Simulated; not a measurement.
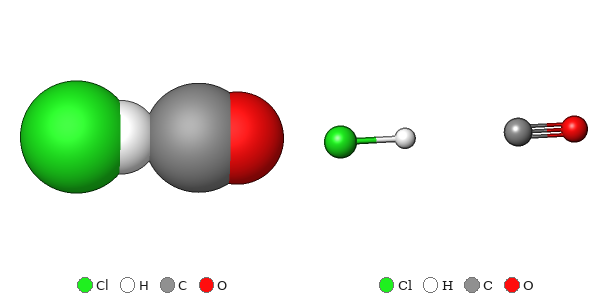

The same structure drawn twice, from different directions.

The computed structure is the end point of a PBE0-D4/def2-TZVP optimisation.

Description:

It has 4 atoms: 1 carbon, 1 hydrogen, 1 chlorine and 1 oxygen (CHClO). As SMILES it reads `Cl.[C-]#[O+]`. Judged by distances it falls into 2 fragments: HCl, CO. The point group is C∞v. All atoms lie on one line.

Timing: the PBE0-D4/def2-TZVP relaxation behind this (4 atoms in its input) took 10 s (wall time) on 2 threads of Intel Xeon Platinum 8259CL. The host was shared, so the time is rough. The program was a development build.
